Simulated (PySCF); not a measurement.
```xyz
36
charge 1, multiplicity 1
C    -5.6223    0.7437    0.0182
C    -4.8723    1.9228    0.0595
C    -3.4987    1.8876    0.0732
C    -2.8067    0.6638    0.0459
C    -3.5757   -0.5263    0.0037
C    -4.9802   -0.4660   -0.0097
C    -2.9059   -1.7687   -0.0246
C    -1.5483   -1.8603   -0.0116
C    -0.7374   -0.7012    0.0306
C    -1.3706    0.5641    0.0596
C    -0.5490    1.7067    0.1020
C     0.8094    1.5895    0.1147
C     1.4407    0.3346    0.0858
C     2.8757    0.2204    0.0989
C     3.7393    1.3316    0.1405
C     5.1029    1.1624    0.1505
C     5.6737   -0.1131    0.1203
C     4.8621   -1.2181    0.0797
C     3.4691   -1.0666    0.0682
C     2.5996   -2.1842    0.0251
C     1.2616   -2.0212    0.0142
N     0.6541   -0.7857    0.0437
H    -6.6999    0.7915    0.0081
H    -5.3814    2.8738    0.0810
H    -2.9641    2.8225    0.1054
H    -5.5390   -1.3891   -0.0418
H    -3.4957   -2.6719   -0.0575
H    -1.1323   -2.8512   -0.0349
H    -0.9848    2.6907    0.1250
H     1.4101    2.4803    0.1484
H     3.3510    2.3354    0.1651
H     5.7447    2.0285    0.1824
H     6.7463   -0.2237    0.1293
H     5.2778   -2.2137    0.0554
H     3.0113   -3.1803    0.0007
H     0.6286   -2.8864   -0.0193
```

Work out the structure from the coordinates.

It has 36 atoms: 21 carbon, 14 hydrogen and 1 nitrogen (C21H14N(+)). As SMILES it reads `c1ccc2c(c1)ccc1c2ccc2c3ccccc3cc[n+]21`. Independent rings (smallest set): 5 of 6 members, 5 of them aromatic. The point group is Cs. All atoms lie on one plane.

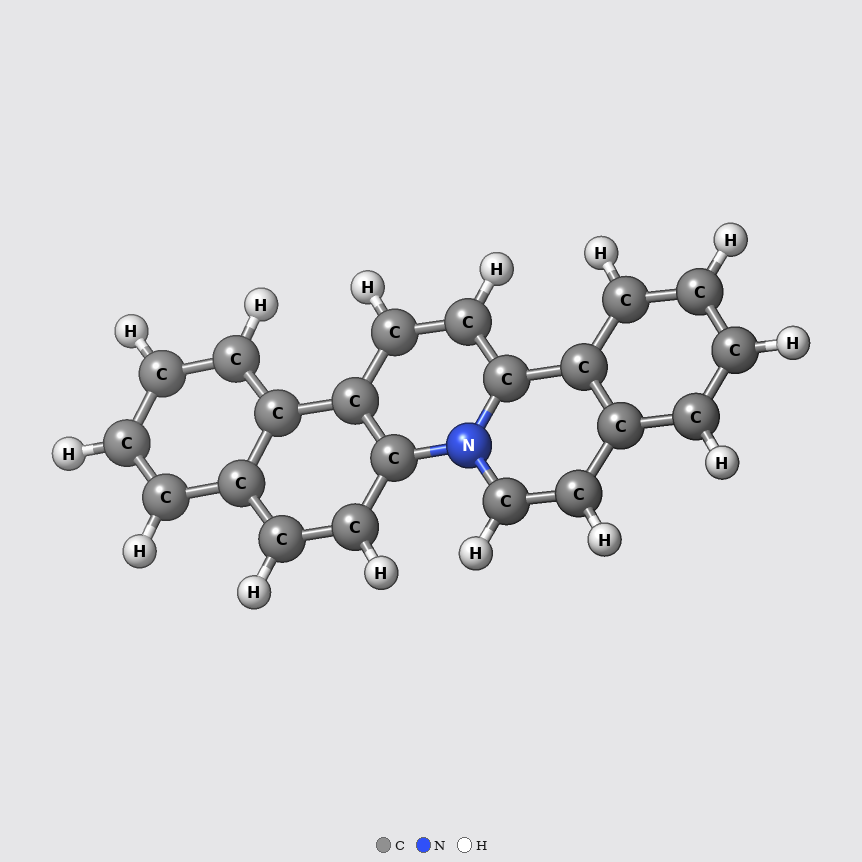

Source: calculation with PySCF.

Cost: the PySCF run behind this (36 atoms in its input) needed 2.2 min on one thread of Intel Xeon 6975P-C, with a peak memory of 0.74 GiB. The host was shared with other jobs.
